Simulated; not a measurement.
# Run report: CHO4S, geometry relaxation (part 1 of 2)

- system: CHO4S, multiplicity 2
- method: UKS PBE0-D4/def2-TZVPP

Figures and captions count atoms from 1; the log counts them from 0 in places.

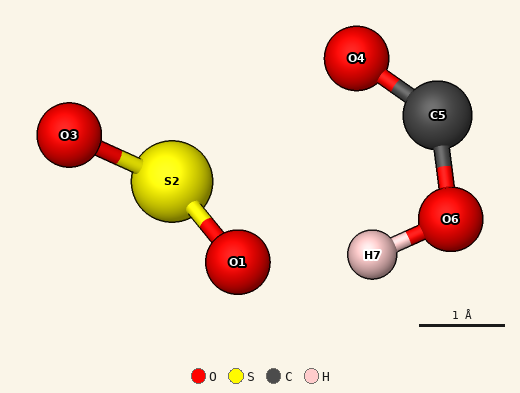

Fig. 1: The structure as given in the input (ball-and-stick view, seen at a tilt; atoms are numbered from 1 in the order of the input). Bond lengths as drawn: C–O 1.21 to 1.30 Å, H–O 1.03 Å and O–S 1.48 to 1.52 Å.

### The input
```yaml
crystal:
  periodic: [false, false, false]
  atoms:
    - { symbol: O, position_ang: [0.06618085, -0.87708705, -1.00134124] }
    - { symbol: S, position_ang: [-0.78511044, 0.3672718, -0.84760418] }
    - { symbol: O, position_ang: [-2.24481619, 0.14104356, -0.93271259] }
    - { symbol: O, position_ang: [0.33512178, 0.60187375, 1.53222756] }
    - { symbol: C, position_ang: [1.37792028, -0.00550006, 1.57069098] }
    - { symbol: O, position_ang: [1.99652776, -0.77978869, 0.73635641] }
    - { symbol: H, position_ang: [1.39502597, -0.89913331, -0.09027694] }
magnetization:
  spin_polarized: true
  initial_magnetization: 1
basis:
  gaussian: { orbitals: def2-TZVPP }
hamiltonian:
  xc: pbe0
  dispersion: d4
relax:
  f_tol: 0.002
  max_steps: 150
```

Command:
```bash
dft run input.yaml --threads 4 --pin off --max-ram 10240MiB --backend cpu --events-out ev --progress --plain --runs-dir out
```

### Log
```
The last accepted step is kept in [file] (removed where the run ends without a failure and the disk answers)
Engine: dft, x86_64-unknown-linux-gnu
Functional definition: PBE0
  parameter a = 0.25
  parameter kappa = 0.804
  parameter beta = 0.06672455060314922
  exchange = (1 - a)*pbe_x(kappa = kappa, mu = beta*pi^2/3) + a*exact_x
  correlation = pbe_c(beta = beta)
1158 factors; their error is unknown
mean field evaluation 1: about -20054.7495 eV, gradient 5.7e1 eV
mean field evaluation 2: about -20024.7263 eV, gradient 1.1e2 eV
mean field evaluation 4: about -20064.8358 eV, gradient 1.1e1 eV
mean field evaluation 8: about -20065.2784 eV, gradient 2.0e-1 eV
mean field evaluation 16: about -20065.3135 eV, gradient 2.6e-3 eV
mean field -20065.31345340 eV, -737.3866686545 hartree, gradient 8.6e-5 eV, S^2 0.755775; 0 other end points of the search recorded, 0 dependent functions left out
the calculation of the forces begins
reference -20065.31347759 eV, -737.3866695433 hartree; 28, 27 occupied and 183, 184 virtual orbitals, 1158 factors
relax step   1: F+E_penalty+E_count = -20065.44532857 eV  Δ(F+E_penalty+E_count) = +0.000e0 eV  max|allowed force component| = 3.113e0 eV/Å  Δτ_max = 0.0000 Å  (44 SCF iters, accepted)
these checks for a lower state are left out or cut short: starts, cluster_reference, orbital_swaps, neighbouring_geometries, increment
1158 factors; their error is unknown
mean field evaluation 32: about -20065.4718 eV, gradient 8.5e-5 eV
mean field -20065.47182918 eV, -737.3924888571 hartree, gradient 8.5e-5 eV, S^2 0.755044; 0 other end points of the search recorded, 0 dependent functions left out
[... from here on the field's lines of each further geometry are left out, up to the last ...]
relax step   2: F+E_penalty+E_count = -20065.60491168 eV  Δ(F+E_penalty+E_count) = -1.596e-1 eV  max|allowed force component| = 2.026e0 eV/Å  Δτ_max = 0.0915 Å  (46 SCF iters, accepted)
relax step   3: F+E_penalty+E_count = -20065.67242716 eV  Δ(F+E_penalty+E_count) = -6.752e-2 eV  max|allowed force component| = 5.791e-1 eV/Å  Δτ_max = 0.0789 Å  (50 SCF iters, accepted)
relax step   4: F+E_penalty+E_count = -20065.70506611 eV  Δ(F+E_penalty+E_count) = -3.264e-2 eV  max|allowed force component| = 4.684e-1 eV/Å  Δτ_max = 0.1053 Å  (47 SCF iters, accepted)
relax step   5: F+E_penalty+E_count = -20065.71171163 eV  Δ(F+E_penalty+E_count) = -6.646e-3 eV  max|allowed force component| = 3.982e-1 eV/Å  Δτ_max = 0.0229 Å  (46 SCF iters, accepted)
relax step   6: F+E_penalty+E_count = -20065.72147294 eV  Δ(F+E_penalty+E_count) = -9.761e-3 eV  max|allowed force component| = 3.358e-1 eV/Å  Δτ_max = 0.0789 Å  (48 SCF iters, accepted)
relax step   7: F+E_penalty+E_count = -20065.72426361 eV  Δ(F+E_penalty+E_count) = -2.791e-3 eV  max|allowed force component| = 2.261e-1 eV/Å  Δτ_max = 0.0276 Å  (45 SCF iters, accepted)
relax step   8: F+E_penalty+E_count = -20065.72710830 eV  Δ(F+E_penalty+E_count) = -2.845e-3 eV  max|allowed force component| = 7.680e-2 eV/Å  Δτ_max = 0.0397 Å  (43 SCF iters, accepted)
relax step   9: F+E_penalty+E_count = -20065.72854536 eV  Δ(F+E_penalty+E_count) = -1.437e-3 eV  max|allowed force component| = 1.718e-1 eV/Å  Δτ_max = 0.0669 Å  (45 SCF iters, accepted)
relax step  10: F+E_penalty+E_count = -20065.72992184 eV  Δ(F+E_penalty+E_count) = -1.376e-3 eV  max|allowed force component| = 7.315e-2 eV/Å  Δτ_max = 0.0777 Å  (41 SCF iters, accepted)
relax step  11: F+E_penalty+E_count = -20065.73045383 eV  Δ(F+E_penalty+E_count) = -5.320e-4 eV  max|allowed force component| = 3.587e-2 eV/Å  Δτ_max = 0.0449 Å  (43 SCF iters, accepted)
relax step  12: F+E_penalty+E_count = -20065.72923550 eV  Δ(F+E_penalty+E_count) = +1.218e-3 eV  max|allowed force component| = 4.454e-1 eV/Å  Δτ_max = 0.1104 Å  (48 SCF iters, rejected (line search))
relax step  13: F+E_penalty+E_count = -20065.73103814 eV  Δ(F+E_penalty+E_count) = -5.843e-4 eV  max|allowed force component| = 5.316e-2 eV/Å  Δτ_max = 0.0552 Å  (41 SCF iters, accepted)
relax step  14: F+E_penalty+E_count = -20065.73129315 eV  Δ(F+E_penalty+E_count) = -2.550e-4 eV  max|allowed force component| = 1.375e-1 eV/Å  Δτ_max = 0.0464 Å  (41 SCF iters, accepted)
relax step  15: F+E_penalty+E_count = -20065.73156649 eV  Δ(F+E_penalty+E_count) = -2.733e-4 eV  max|allowed force component| = 4.733e-2 eV/Å  Δτ_max = 0.0044 Å  (45 SCF iters, accepted)
relax step  16: F+E_penalty+E_count = -20065.73172545 eV  Δ(F+E_penalty+E_count) = -1.590e-4 eV  max|allowed force component| = 1.664e-2 eV/Å  Δτ_max = 0.0172 Å  (42 SCF iters, accepted)
relax step  17: F+E_penalty+E_count = -20065.73184231 eV  Δ(F+E_penalty+E_count) = -1.169e-4 eV  max|allowed force component| = 3.714e-2 eV/Å  Δτ_max = 0.0370 Å  (42 SCF iters, accepted)
relax step  18: F+E_penalty+E_count = -20065.73186843 eV  Δ(F+E_penalty+E_count) = -2.612e-5 eV  max|allowed force component| = 1.874e-2 eV/Å  Δτ_max = 0.0142 Å  (42 SCF iters, accepted)
relax step  19: F+E_penalty+E_count = -20065.73188211 eV  Δ(F+E_penalty+E_count) = -1.368e-5 eV  max|allowed force component| = 6.119e-3 eV/Å  Δτ_max = 0.0025 Å  (44 SCF iters, accepted)
relax step  20: F+E_penalty+E_count = -20065.73188363 eV  Δ(F+E_penalty+E_count) = -1.516e-6 eV  max|allowed force component| = 3.442e-3 eV/Å  Δτ_max = 0.0006 Å  (31 SCF iters, accepted)
the calculation of the forces begins
reference -20065.59982136 eV, -737.3971924829 hartree; 28, 27 occupied and 183, 184 virtual orbitals, 1158 factors
relax step  21: F+E_penalty+E_count = -20065.73188392 eV  Δ(F+E_penalty+E_count) = -2.898e-7 eV  max|allowed force component| = 1.164e-3 eV/Å  Δτ_max = 0.0009 Å  (30 SCF iters, accepted)
```

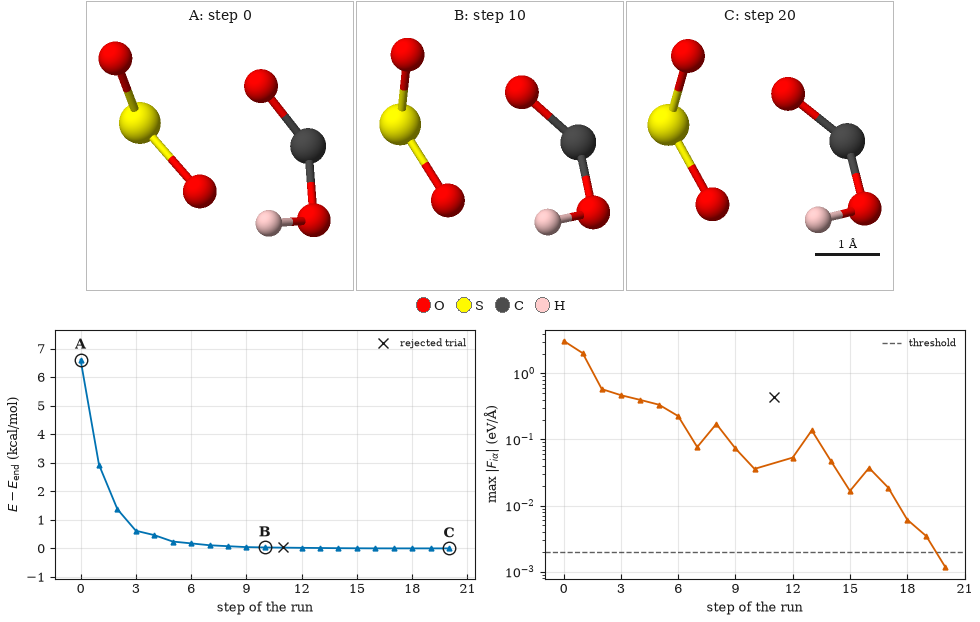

Fig. 2: Frames of the relaxation (ball-and-stick view, seen at a tilt) above the curves, on which the letters mark them (the first geometry is step 0 here and step 1 in the log).

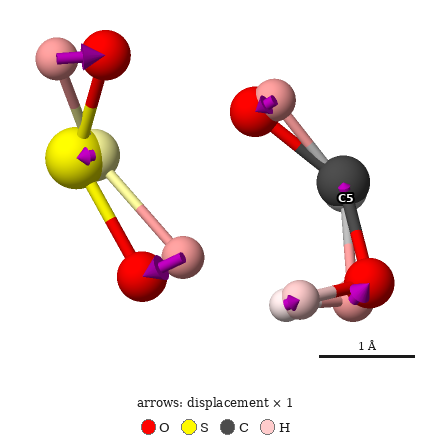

Fig. 3: Start (faint) and end (solid) with the displacements as pink arrows, at true length (ball-and-stick view, seen at a tilt). The two geometries are laid on each other by the best rigid fit. The largest moves after the best rigid fit, 0.52 Å, are those of O1 and O3. By element the largest moves are O 0.52 Å, S 0.20 Å, H 0.17 Å, C 0.09 Å. Among the contacts that change: O1–S2 1.516 → 1.443 Å, S2–O3 1.480 → 1.427 Å, O6–H7 1.029 → 0.982 Å, O4–C5 1.207 → 1.189 Å. Among the angles that change: O1–S2–O3 115.0° → 117.5°, O4–C5–O6 133.8° → 131.7°. The energy falls by 6.61 kcal/mol in 20 geometry steps. Largest force component: 3.1 eV/Å at the start, 0.0012 eV/Å at the end. The line search rejected the trial step at point 11 (counted from 0) and went back. (Atoms are counted from 1 in the order of the input.)

```
1158 factors; their error is unknown
mean field -20065.59979709 eV, -737.3971915909 hartree, gradient 8.7e-5 eV, S^2 0.754030; 1 other end points of the search recorded, 0 dependent functions left out
the calculation of the forces begins
reference -20065.59982136 eV, -737.3971924829 hartree; 28, 27 occupied and 183, 184 virtual orbitals, 1158 factors
Total energy: -20065.73190819 eV, -737.4020465844 hartree
Atom 0 at     0.198183    -0.517384    -1.336100 Å, force    -0.000311    -0.000498     0.000050 eV/Å
Atom 1 at    -0.865183     0.406910    -1.024513 Å, force     0.000319     0.001164    -0.000036 eV/Å
Atom 2 at    -2.083935    -0.135681    -0.517754 Å, force    -0.000023    -0.000668    -0.000002 eV/Å
Atom 3 at     0.418825     0.773210     1.344894 Å, force     0.000400    -0.000091     0.000367 eV/Å
Atom 4 at     1.297485     0.010063     1.586224 Å, force    -0.000856     0.000611    -0.000356 eV/Å
Atom 5 at     1.812847    -0.963388     0.892813 Å, force     0.000530    -0.000445     0.000126 eV/Å
Atom 6 at     1.362629    -1.025050     0.021776 Å, force    -0.000059    -0.000073    -0.000148 eV/Å
Dipole moment:     0.067799     0.102889    -0.340064 e Å
```

### Trajectory as extended XYZ (Å, eV, eV/Å), 21 frames, from step=1 to step=21
```
7
Properties=species:S:1:pos:R:3:forces:R:3 step=1 energy=-20065.44533
O     0.0662   -0.8771   -1.0013   -1.8687   2.5420   0.1577
S    -0.7851    0.3673   -0.8476   -1.3087  -3.0180  -0.4919
O    -2.2448    0.1410   -0.9327    3.1129   0.4639   0.2301
O     0.3351    0.6019    1.5322    1.0465  -0.7293  -0.1887
C     1.3779   -0.0055    1.5707   -0.6818   0.4336   0.0028
O     1.9965   -0.7798    0.7364   -0.8671   0.1968  -0.5075
H     1.3950   -0.8991   -0.0903    0.5669   0.1110   0.7974
7
Properties=species:S:1:pos:R:3:forces:R:3 step=2 energy=-20065.60491
O     0.0672   -0.8668   -1.0402   -1.1404   1.6721   0.0912
S    -0.7590    0.3594   -0.8739   -0.9659  -2.0265  -0.2251
O    -2.1995    0.1337   -0.8536    1.9721   0.3794   0.0133
O     0.3209    0.5983    1.5041    0.1971  -0.1825  -0.1342
C     1.3532   -0.0016    1.5666   -0.0815   0.1667   0.2239
O     1.9709   -0.7802    0.7433   -0.4141  -0.0188  -0.4741
H     1.3873   -0.8941   -0.0790    0.4326   0.0097   0.5049
7
Properties=species:S:1:pos:R:3:forces:R:3 step=3 energy=-20065.67243
O     0.0314   -0.8175   -1.0902    0.4681  -0.3650  -0.0293
S    -0.7863    0.3394   -0.8287   -0.1061   0.3743  -0.3178
O    -2.1876    0.1106   -0.8923   -0.5366   0.0812   0.1298
O     0.3538    0.6047    1.4901   -0.5791   0.3186   0.1092
C     1.3737    0.0088    1.5733    0.4476  -0.0729   0.3444
O     1.9636   -0.7946    0.7567    0.2653  -0.2331  -0.0895
H     1.3921   -0.9027   -0.0414    0.0408  -0.1030  -0.1468
7
Properties=species:S:1:pos:R:3:forces:R:3 step=4 energy=-20065.70507
O     0.0089   -0.8176   -1.0925    0.2266   0.1949  -0.0308
S    -0.8124    0.3627   -0.9280   -0.1963  -0.4684  -0.0608
O    -2.2158    0.1066   -0.8752   -0.0797   0.2953   0.0536
O     0.3650    0.5938    1.5190   -0.1485   0.1023  -0.0009
C     1.3938    0.0040    1.5962   -0.0099   0.1517   0.2846
O     1.9874   -0.7952    0.7733    0.0842  -0.2075  -0.2688
H     1.4140   -0.9057   -0.0255    0.1237  -0.0683   0.0231
```

Cost: a run of the PBE0-D4/def2-TZVPP relaxation behind this (7 atoms in its input) took 87 s (wall time) on 4 threads of Intel Xeon Platinum 8259CL (Skylake/Cascade Lake), with a peak memory of 0.72 GiB. The host was shared, so the time is rough. The program was a development build.
